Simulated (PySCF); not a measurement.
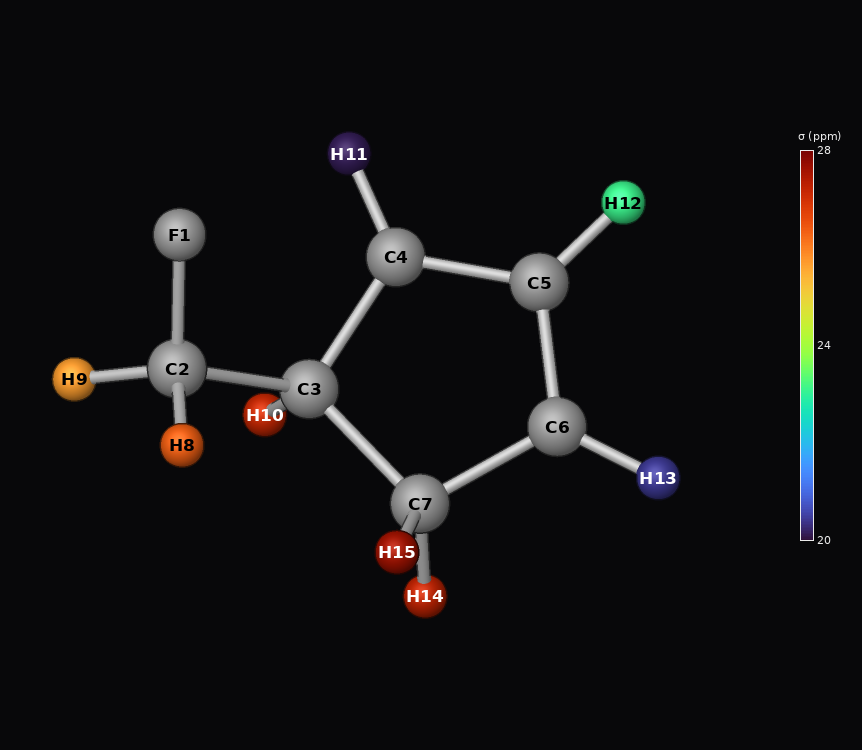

Atoms are coloured by their isotropic NMR shieldings (H only, the others grey). Charge +1, singlet. Geometry: an image of a reaction path computed with GFN2-xTB, not a minimum. Properties computed with GIAO PBE0/pcSseg-1 NMR shielding, non-relativistic, gas phase (PySCF 2.14.0).

Give the isotropic NMR shieldings of the H atoms atom by atom.

```
atom  σ (ppm)
  H8    26.33
  H9    25.69
 H10    27.14
 H11    20.15
 H12    23.11
 H13    20.44
 H14    27.24
 H15    27.57
```

Run time: the PBE0/pcSseg-1 NMR shielding run behind this (15 atoms in its input) needed 14 s (wall time) on one thread of Arm Neoverse V2, with a peak memory of 0.76 GiB. The host was shared with other jobs.
